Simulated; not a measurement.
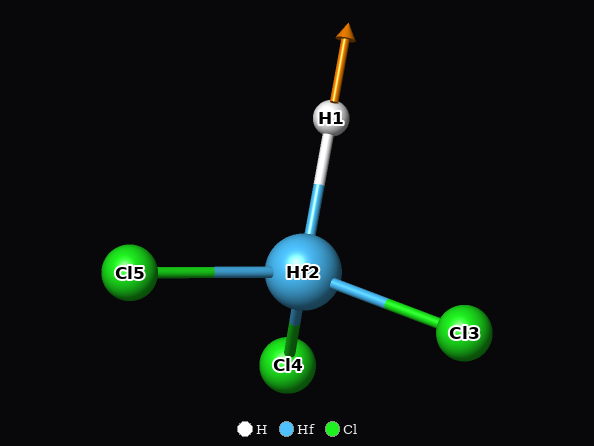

The arrows show one normal mode. The species is neutral and a spin singlet. Harmonic vibrations computed with RKS PBE0-D4/def2-TZVP, core potentials on Hf at a stationary point of the same level.

Describe the motion.

Mostly Hf–H stretching.

At what wavenumber does it lie?

1789 cm⁻¹; it is mode 9 of 9 counted from the lowest.

Timing: the PBE0-D4/def2-TZVP vibrational analysis behind this (5 atoms in its input) took 15 s of wall time on one NVIDIA H100 GPU, with 4 threads of AMD EPYC 7R13. The host and GPU were shared, and the program was a development build.
